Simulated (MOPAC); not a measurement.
# CH7GeSi (SMILES [SiH2][CH2][GeH3]) at PM6-DH+ (COSMO ε = 5, solvent radius 3 angstrom, surface segments 12)

Aim: the energy change on altering one bond length of CH7GeSi at PM6-DH+ (COSMO ε = 5, solvent radius 3 angstrom, surface segments 12), from 2 runs. 

The results are computed with MOPAC 23.2.5.

3 further runs of the same task are left out: 3 set aside as unsound or not needed.

**1. The system as given**

CH7GeSi has 10 atoms, charge 0, and is taken as a doublet. As SMILES, `[SiH2][CH2][GeH3]`. The shape comes from GFN2-xTB, which is rough for such elements, and wasn't checked as a minimum. This is one conformer, not always the lowest.

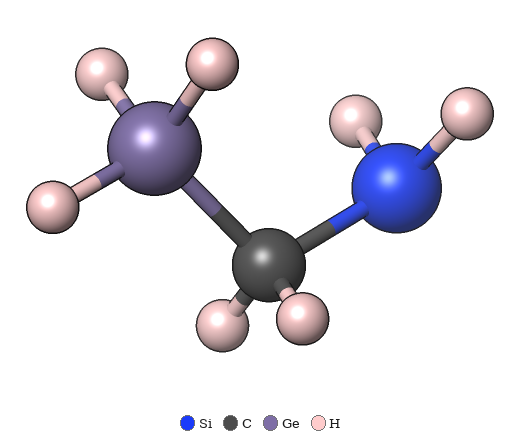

The structure, seen from a chosen angle (silicon blue, carbon dark grey, germanium purple, hydrogen pink).

**2. A single-point energy at PM6-DH+ (COSMO ε = 5, solvent radius 3 angstrom, surface segments 12)**

File mopac_ase.py:

```python
from ase.calculators.mopac import MOPAC
from ase import Atoms

molecule = Atoms(
    ['Si', 'C', 'Ge', 'H', 'H', 'H', 'H', 'H', 'H', 'H'],
    positions=[
        [-1.115720, 0.386970, -1.451390],
        [0.323790, -0.575630, -0.672230],
        [0.605080, -0.038460, 1.195960],
        [-2.386180, 0.112230, -0.781250],
        [-0.839570, 1.821130, -1.524600],
        [0.129380, -1.647900, -0.706400],
        [1.243880, -0.402580, -1.230470],
        [1.741830, -0.784650, 1.832900],
        [-0.612520, -0.293890, 2.028830],
        [0.910030, 1.422790, 1.308660],
    ],
)
pm = MOPAC(label="job", method="PM6-DH+", task="1SCF GRADIENTS RSOLV=3.0 EPS=5 NSPA=12 AUX(PRECISION=6) THREADS=1 UHF DOUBLET", charge=0)
molecule.calc = pm
epot = molecule.get_potential_energy()
print("energy / eV: %.6f" % epot)
print("forces (eV/A):")
for sym, f in zip(molecule.get_chemical_symbols(), molecule.get_forces()):
    print(f"{sym:2s} {f[0]:10.5f} {f[1]:10.5f} {f[2]:10.5f}")
print("dipole (e A):", molecule.get_dipole_moment().round(4))
```

Started as:

```sh
$ export ASE_MOPAC_COMMAND="mopac PREFIX.mop > /dev/null 2>&1"
$ python mopac_ase.py
```

Log:

```text
energy / eV: 9.120282
forces (eV/A):
Si   -1.34968   -0.10292   -3.10958
C    -0.75951    0.77381    0.23419
Ge    2.16084   -0.59307    3.21127
H    -0.40776   -0.05876    0.13355
H     0.02948    0.42582   -0.07825
H    -0.05169   -0.52965   -0.09428
H     0.43770    0.01184   -0.33105
H     0.46563   -0.41046   -0.00850
H    -0.67734   -0.21981    0.21558
H     0.15231    0.70318   -0.17293
dipole (e A): [ 0.1141 -0.0054  0.2273]
```

The calculator wrote job.mop:

```
PM6-DH+ 1SCF GRADIENTS RSOLV=3.0 EPS=5 NSPA=12 AUX(PRECISION=6) THREADS=1 UHF DOUBLET DISP RELSCF=0.0001 
Title: ASE calculation

 Si -1.11572 1 0.38697 1 -1.45139 1
 C  0.32379 1 -0.57563 1 -0.67223 1
 Ge 0.60508 1 -0.03846 1 1.19596 1
 H  -2.38618 1 0.11223 1 -0.78125 1
 H  -0.83957 1 1.82113 1 -1.5246 1
 H  0.12938 1 -1.6479 1 -0.7064 1
 H  1.24388 1 -0.40258 1 -1.23047 1
 H  1.74183 1 -0.78465 1 1.8329 1
 H  -0.61252 1 -0.29389 1 2.02883 1
 H  0.91003 1 1.42279 1 1.30866 1
```

Run time: 0.25 s. Hardware: 1 thread of Arm Neoverse V1, shared host.

**3. The distorted shape**

File mol.xyz:

```xyz
10

Si    -0.993853     0.412535    -1.534750
C      0.445657    -0.550065    -0.755590
Ge     0.726947    -0.012895     1.112600
H     -2.264313     0.137795    -0.864610
H     -0.717703     1.846695    -1.607960
H      0.251247    -1.622335    -0.789760
H      1.365747    -0.377015    -1.313830
H      1.863697    -0.759085     1.749540
H     -0.612520    -0.293890     2.028830
H      1.031897     1.448355     1.225300
```

File run.py:

```python
from ase.calculators.mopac import MOPAC
from ase.io import read

mol = read("mol.xyz")
calc = MOPAC(label="job", method="PM6-DH+", task="1SCF GRADIENTS EPS=5 RSOLV=3.0 NSPA=12 AUX(PRECISION=6) THREADS=1 UHF DOUBLET")
mol.calc = calc
e = mol.get_potential_energy()
print("E =", round(e, 6), "eV")
print("dipole (e A):", mol.get_dipole_moment().round(4))
```

Started as:

```sh
$ export ASE_MOPAC_COMMAND="mopac PREFIX.mop > /dev/null 2>&1"
$ python run.py
```

Log:

```text
E = 9.215558 eV
dipole (e A): [ 0.0852 -0.0127  0.2463]
```

The calculator wrote job.mop:

```
PM6-DH+ 1SCF GRADIENTS EPS=5 RSOLV=3.0 NSPA=12 AUX(PRECISION=6) THREADS=1 UHF DOUBLET DISP RELSCF=0.0001 
Title: ASE calculation

 Si -0.993853 1 0.412535 1 -1.53475 1
 C  0.445657 1 -0.550065 1 -0.75559 1
 Ge 0.726947 1 -0.012895 1 1.1126 1
 H  -2.264313 1 0.137795 1 -0.86461 1
 H  -0.717703 1 1.846695 1 -1.60796 1
 H  0.251247 1 -1.622335 1 -0.78976 1
 H  1.365747 1 -0.377015 1 -1.31383 1
 H  1.863697 1 -0.759085 1 1.74954 1
 H  -0.61252 1 -0.29389 1 2.02883 1
 H  1.031897 1 1.448355 1 1.2253 1
```

Run time: 0.73 s. Hardware: 1 thread of Arm Neoverse V1, shared host.

**4. Summary of results**

At PM6-DH+ (COSMO ε = 5, solvent radius 3 angstrom, surface segments 12):

```
                                                          quantity           value
                                         first shape: total energy    -13.29258 Eh
                                        first shape: dipole moment          1.22 D
                           first shape: HOMO energy (over α and β)        -7.21 eV
                                    first shape: dispersion energy    -0.84 kJ/mol
            first shape: heat of formation at this unrelaxed shape  210.3 kcal/mol
                                                 first shape: ⟨S²⟩           0.751
                             first shape: largest force on an atom      3.916 eV/Å
                                     distorted shape: total energy    -13.28907 Eh
                                    distorted shape: dipole moment          1.25 D
                       distorted shape: HOMO energy (over α and β)        -7.21 eV
                                distorted shape: dispersion energy    -0.85 kJ/mol
        distorted shape: heat of formation at this unrelaxed shape  212.5 kcal/mol
                                             distorted shape: ⟨S²⟩           0.751
                         distorted shape: largest force on an atom      4.516 eV/Å
energy change with the Ge3–H9 bond stretched from 1.497 to 1.647 Å        0.095 eV
```

What this shows: With the Ge3–H9 bond stretched from 1.497 to 1.647 Å the energy rises by 0.10 eV (2.2 kcal/mol). The first shape isn't relaxed at this level, so the change isn't measured from a minimum. The largest force (first shape) is 3.92 eV/Å: the shape isn't a stationary point for this species at this level.
